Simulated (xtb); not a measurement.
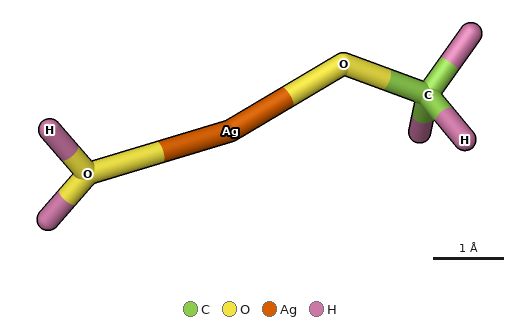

**Figure 1.** The structure (stick view, seen at a tilt). Sticks mark near contacts. Bond lengths as drawn: Ag–O 2.02 to 2.32 Å, C–H 1.10 Å, C–O 1.39 Å and H–O 0.96 Å.

**CH$_{5}$AgO$_{2}$ (charge +1): energy and gradient calculation**

System: CH$_{5}$AgO$_{2}$, charge +1, multiplicity 2.
Method: GFN1-xTB (xtb 6.7.1).

The geometry is that of the parent species in another charge or spin state. The geometry comes from this level: GFN2-xTB.

## Input file (coord)
```
$coord
     -0.809804336186      4.251260170787      0.360937689804  c
     -1.509588817396      1.747864384450      0.754945586788  o
      0.231321374915     -1.567301053242     -0.011810788279  ag
      1.417502463343     -5.775645543739     -0.427172590472  o
     -0.647930396350      4.725392455455     -1.655948105748  h
     -2.292766912486      5.455525938227      1.176524587931  h
      0.983734728696      4.743231470072      1.286790107303  h
      0.536814500222     -7.084942289186      0.464022249902  h
      2.090755189763     -6.495404430086     -1.948269839967  h
$end
```

## File .CHRG
```
1
```

## File .UHF
```
1
```

Launched with:
```bash
xtb coord --gfn 1 --grad --json | tee out.txt
```

## What the program printed
```
* xtb version 6.7.1
   ID    Z sym.   atoms
    1    6 c      1
    2    8 o      2, 4
    3   47 ag     3
    4    1 h      5-9

           -------------------------------------------------
          |                Calculation Setup                |
           -------------------------------------------------

          program call               : xtb coord --gfn 1 --grad --json
          coordinate file            : coord
          omp threads                :                     1

           -------------------------------------------------
          |                 G F N 1 - x T B                 |
           -------------------------------------------------

      * Hamiltonian:
        H0-scaling (s, p, d)           1.850000    2.250000    2.000000
        zeta-weighting                 0.000000
      * Dispersion:
        s8                             2.400000
        a1                             0.630000
        a2                             5.000000
        s9                             0.000000
      * Repulsion:
        kExp                           1.500000
        rExp                           1.000000
      * Coulomb:
        alpha                          2.000000
        third order                    atomic
        anisotropic                    false
      * Halogen bond correction:
        rad-scale                      1.300000
        damping                        0.440000

          ...................................................
          :                      SETUP                      :
          :.................................................:
          :  # basis functions                  32          :
          :  # atomic orbitals                  31          :
          :  # shells                           19          :
          :  # electrons                        31          :
          :  # halogen bonds                     0          :
          :  max. iterations                   250          :
          :  Hamiltonian                  GFN1-xTB          :
          :  restarted?                      false          :
          :  GBSA solvation                  false          :
          :  PC potential                    false          :
          :  electronic temp.          300.0000000     K    :
          :  accuracy                    1.0000000          :
          :  -> integral cutoff          0.2500000E+02      :
          :  -> integral neglect         0.1000000E-07      :
          :  -> SCF convergence          0.1000000E-05 Eh   :
          :  -> wf. convergence          0.2000000E-04 e    :
          :  Broyden damping             0.4000000          :
          :  net charge                          1          :
          :  unpaired electrons                  1          :
          ...................................................

 iter      E             dE          RMSdq      gap      omega  full diag
   1    -17.4996365 -0.174996E+02  0.871E+00    4.20       0.0  T
   2    -17.5755052 -0.758687E-01  0.522E+00    3.21       1.0  T
   3    -17.5575768  0.179285E-01  0.311E+00    4.00       1.0  T
   4    -17.6127423 -0.551656E-01  0.564E-01    3.47       1.0  T
   5    -17.6159199 -0.317757E-02  0.964E-02    3.62       1.0  T
   6    -17.6160692 -0.149330E-03  0.577E-02    3.59       1.0  T
   7    -17.6160841 -0.148413E-04  0.229E-02    3.59       1.5  T
   8    -17.6160885 -0.447534E-05  0.469E-03    3.60       7.1  T
   9    -17.6160888 -0.269249E-06  0.207E-03    3.60      16.1  T
  10    -17.6160889 -0.579046E-07  0.137E-04    3.60     243.8  T
  11    -17.6160889 -0.643468E-10  0.121E-04    3.60     275.7  T

   *** convergence criteria satisfied after 11 iterations ***

         #    Occupation            Energy/Eh            Energy/eV
      -------------------------------------------------------------
         1        2.0000           -0.9949756             -27.0747
       ...           ...                  ...                  ...
        10        2.0000           -0.6755729             -18.3833
        11        2.0000           -0.6737562             -18.3338
        12        2.0000           -0.6734705             -18.3261
        13        2.0000           -0.6710512             -18.2602
        14        2.0000           -0.6591229             -17.9356
        15        1.9976           -0.6267072             -17.0536
        16        1.0024           -0.6152352             -16.7414 (HOMO)
        17                         -0.4829907             -13.1428 (LUMO)
        18                         -0.4167580             -11.3406
        19                         -0.4142959             -11.2736
        20                         -0.3502005              -9.5294
        21                         -0.2951932              -8.0326
       ...                                ...                  ...
        31                          0.2506885               6.8216
      -------------------------------------------------------------
                  HL-Gap            0.1322445 Eh            3.5986 eV
             Fermi-level           -0.5850421 Eh          -15.9198 eV

 SCC (total)                   0 d,  0 h,  0 min,  0.008 sec
 SCC setup                      ...        0 min,  0.000 sec (  1.043%)
 Dispersion                     ...        0 min,  0.000 sec (  0.425%)
 classical contributions        ...        0 min,  0.000 sec (  0.239%)
 integral evaluation            ...        0 min,  0.002 sec ( 22.246%)
 iterations                     ...        0 min,  0.003 sec ( 33.336%)
 molecular gradient             ...        0 min,  0.003 sec ( 40.672%)
 printout                       ...        0 min,  0.000 sec (  1.905%)

         :::::::::::::::::::::::::::::::::::::::::::::::::::::
         ::                     SUMMARY                     ::
         :::::::::::::::::::::::::::::::::::::::::::::::::::::
         :: total energy             -17.523778296118 Eh    ::
         :: gradient norm              0.039858581216 Eh/a0 ::
         :: HOMO-LUMO gap              3.598557368017 eV    ::
         ::.................................................::
         :: SCC energy               -17.616088877089 Eh    ::
         :: -> electrostatic           0.249471173121 Eh    ::
         :: repulsion energy           0.094291619544 Eh    ::
         :: dispersion energy         -0.001981038572 Eh    ::
         :: halogen bond corr.         0.000000000000 Eh    ::
         :: add. restraining           0.000000000000 Eh    ::
         :: total charge               1.000000000000 e     ::
         :::::::::::::::::::::::::::::::::::::::::::::::::::::

           -------------------------------------------------
          |                Property Printout                |
           -------------------------------------------------

    * Orbital Energies and Occupations

         #    Occupation            Energy/Eh            Energy/eV
      -------------------------------------------------------------
         1        2.0000           -0.9949756             -27.0747
       ...           ...                  ...                  ...
         4        2.0000           -0.8263144             -22.4852
         5        2.0000           -0.8000764             -21.7712
         6        2.0000           -0.7603195             -20.6893
         7        2.0000           -0.7501403             -20.4124
         8        2.0000           -0.7473705             -20.3370
         9        2.0000           -0.7441697             -20.2499
        10        2.0000           -0.6755729             -18.3833
        11        2.0000           -0.6737562             -18.3338
        12        2.0000           -0.6734705             -18.3261
        13        2.0000           -0.6710512             -18.2602
        14        2.0000           -0.6591229             -17.9356
        15        1.9976           -0.6267072             -17.0536
        16        1.0024           -0.6152352             -16.7414 (HOMO)
        17                         -0.4829907             -13.1428 (LUMO)
        18                         -0.4167580             -11.3406
        19                         -0.4142959             -11.2736
        20                         -0.3502005              -9.5294
        21                         -0.2951932              -8.0326
        22                         -0.2445043              -6.6533
        23                         -0.2300110              -6.2589
        24                         -0.2289915              -6.2312
        25                         -0.0673055              -1.8315
        26                          0.0004476               0.0122
        27                          0.0887870               2.4160
       ...                                ...                  ...
        31                          0.2506885               6.8216
      -------------------------------------------------------------
                  HL-Gap            0.1322445 Eh            3.5986 eV
             Fermi-level           -0.5850421 Eh          -15.9198 eV

  Mulliken/CM5 charges         n(s)   n(p)   n(d)
     1c     0.20401  0.08378   0.984  2.812  0.000
     2o    -0.48870 -0.62103   1.749  4.739  0.000
     3ag    0.82141  0.93612   0.326  0.360  9.492
     4o    -0.62441 -0.99537   1.711  4.913  0.000
     5h     0.06065  0.11788   0.939  0.000  0.000
     6h     0.14352  0.20245   0.856  0.000  0.000
     7h     0.06386  0.12104   0.936  0.000  0.000
     8h     0.40986  0.57764   0.590  0.000  0.000
     9h     0.40979  0.57750   0.590  0.000  0.000

Wiberg/Mayer (AO) data.
largest (>0.10) Wiberg bond orders for each atom

 ---------------------------------------------------------------------------
     #   Z sym  total        # sym  WBO       # sym  WBO       # sym  WBO
 ---------------------------------------------------------------------------
     1   6 c    3.895 --     2 o    1.041     5 h    0.957     7 h    0.950
                             6 h    0.841     3 ag   0.106
     2   8 o    2.063 --     1 c    1.041     3 ag   0.929
     3  47 ag   1.508 --     2 o    0.929     4 o    0.328     1 c    0.106
     4   8 o    1.990 --     8 h    0.825     9 h    0.824     3 ag   0.328
     5   1 h    1.004 --     1 c    0.957
     6   1 h    0.979 --     1 c    0.841
     7   1 h    1.003 --     1 c    0.950
     8   1 h    0.835 --     4 o    0.825
     9   1 h    0.835 --     4 o    0.824
 ---------------------------------------------------------------------------

Topologies differ in total number of bonds
Writing topology from bond orders to xtbtopo.mol

 dipole moment from electron density (au)
     X       Y       Z
   0.8297  -2.2785  -0.6827  total (Debye):    6.403

           -------------------------------------------------
          | TOTAL ENERGY              -17.523778296118 Eh   |
          | GRADIENT NORM               0.039858581216 Eh/α |
          | HOMO-LUMO GAP               3.598557368017 eV   |
           -------------------------------------------------

------------------------------------------------------------------------
------------------------------------------------------------------------
 total:
 *  cpu-time:     0 d,  0 h,  0 min,  0.015 sec
 * ratio c/w:     1.000 speedup
 SCF:
 *  cpu-time:     0 d,  0 h,  0 min,  0.008 sec
 * ratio c/w:     1.000 speedup
```

## Standard error
```
normal termination of xtb
```

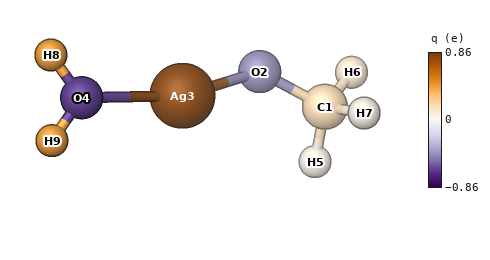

**Figure 2.** Mulliken charges, as the colour of each atom (ball-and-stick view, seen at a tilt; atoms are numbered from 1 in the order of the input). By element: C +0.20, O −0.62 to −0.49, Ag +0.82 and H +0.06 to +0.41 e.

## Key numbers

| quantity | value |
| --- | --- |
| outcome | converged |
| electrons treated | 31 |
| total energy | −17.523778 hartree |
| dispersion energy | −0.001981 hartree |
| basis functions | 32 |
| largest force | 1.214 eV/Å |
| hardware | 1 thread of Intel Xeon @ 2.50GHz (Skylake/Cascade Lake), 16 GiB of memory available, shared host |
| peak memory | 0.069 GiB |
